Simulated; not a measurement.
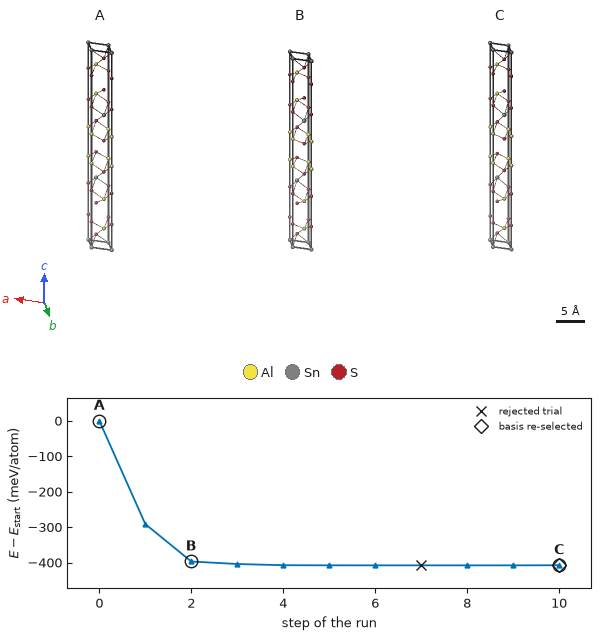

Frames of a relaxation of a crystal of Al₂SnS₄ (built on the Bi2PbSe4-166 type type), marked on the history of the run. A ball-and-stick model of the conventional cell (3 times the calculation's cell), seen from a free direction. Lengths and directions refer to the drawn axes.

These are results of DFT, PBEsol, plane waves, PAW, not measurements.

The input:
```yaml
crystal:
  lattice:
    - [1.97126506, 1.13811041, 12.75636944]
    - [-1.97126506, 1.13811041, 12.75636944]
    - [0.0, -2.27622082, 12.75636944]
  atoms:
    - { symbol: Al, position: [0.57432188, 0.57432188, 0.57432188] }
    - { symbol: Al, position: [0.42567812, 0.42567812, 0.42567812] }
    - { symbol: Sn, position: [0.0, 0.0, 0.0] }
    - { symbol: S, position: [0.87074534, 0.87074534, 0.87074534] }
    - { symbol: S, position: [0.71198786, 0.71198786, 0.71198786] }
    - { symbol: S, position: [0.28801214, 0.28801214, 0.28801214] }
    - { symbol: S, position: [0.12925466, 0.12925466, 0.12925466] }
kpoints:
  mp_grid: { grid: [6, 6, 6] }
hamiltonian:
  xc: pbesol
scf:
  occupations: { method: fermi_dirac, width: 0.03 }
relax:
  f_tol: 0.01
  cell: {}
  max_steps: 120
```

Command:
```bash
dft run input.yaml --threads 4 --pin off --max-ram 4608MiB --backend cpu --events-out ev --progress --plain --runs-dir out
```

Question: What happens along the run?

Answer: Over 8 accepted moves (10 points after the start) the energy falls by 407 meV per atom. Largest force component: 2.8 eV/Å at the start, 0.0014 eV/Å at the end. The pressure goes from −12.22 to −0.01 GPa. The line search rejected the trial step at point 7 of the run, counted from 0. The SCF was repeated once at an unchanged geometry on a basis and grid sized afresh for the cell, which shifted the energy by 0.3 meV per atom at most. The largest moves relative to the cell, 0.30 Å, are those of S4 and S7. S4 goes along +c. By element the largest moves are S 0.30 Å, Al 0.01 Å. Sn stays in place. The volume changes by −18.1 %, with a = b 3.943 → 3.569 Å (−9.5 %), c 38.269 → 38.221 Å (−0.1 %). Among the contacts that change: Al1–S4 2.679 → 2.336 Å, Al1–S6 2.902 → 2.593 Å, Sn3–S5 2.862 → 2.846 Å. Bond angles that change, for instance: Sn3–S6–Sn3 87.1° → 77.7°, S5–Sn3–S5 87.1° → 77.7°, S5–Sn3–S6 92.9° → 102.3°. The space group stays R-3m (No. 166). Cost: 50 s on 4 threads of Arm Neoverse N1 (shared host), peak memory 0.57 GiB. Energy changes below include the shifts from bases selected anew. From step 0 to 2: S atoms move most (0.27 Å), volume −18.8 %, energy −397 meV per atom. From step 2 to 10: Al atoms move most (0.04 Å), volume +0.8 %, energy −10.6 meV per atom.

```json
{"step": "0", "E − E(0), meV/atom": "0.00", "largest force component, eV/Å": "2.7975", "pressure, GPa": "-12.22", "volume, Å³/atom": "24.531", "note": ""}
{"step": "1", "E − E(0), meV/atom": "-291.14", "largest force component, eV/Å": "0.9500", "pressure, GPa": "-8.05", "volume, Å³/atom": "22.380", "note": ""}
{"step": "2", "E − E(0), meV/atom": "-396.74", "largest force component, eV/Å": "0.3540", "pressure, GPa": "0.27", "volume, Å³/atom": "19.930", "note": ""}
{"step": "3", "E − E(0), meV/atom": "-403.83", "largest force component, eV/Å": "0.3763", "pressure, GPa": "0.31", "volume, Å³/atom": "19.368", "note": ""}
{"step": "4", "E − E(0), meV/atom": "-407.22", "largest force component, eV/Å": "0.0947", "pressure, GPa": "0.12", "volume, Å³/atom": "19.755", "note": ""}
{"step": "5", "E − E(0), meV/atom": "-407.54", "largest force component, eV/Å": "0.0032", "pressure, GPa": "0.01", "volume, Å³/atom": "19.908", "note": ""}
{"step": "6", "E − E(0), meV/atom": "-407.60", "largest force component, eV/Å": "0.0126", "pressure, GPa": "0.03", "volume, Å³/atom": "20.005", "note": ""}
{"step": "7", "E − E(0), meV/atom": "-407.48", "largest force component, eV/Å": "0.0885", "pressure, GPa": "-0.21", "volume, Å³/atom": "20.084", "note": "rejected"}
{"step": "8", "E − E(0), meV/atom": "-407.61", "largest force component, eV/Å": "0.0014", "pressure, GPa": "0.00", "volume, Å³/atom": "20.040", "note": ""}
{"step": "9", "E − E(0), meV/atom": "-407.61", "largest force component, eV/Å": "0.0015", "pressure, GPa": "0.00", "volume, Å³/atom": "20.081", "note": ""}
{"step": "10", "E − E(0), meV/atom": "-407.33", "largest force component, eV/Å": "0.0014", "pressure, GPa": "-0.01", "volume, Å³/atom": "20.081", "note": "same geometry, new basis"}
```
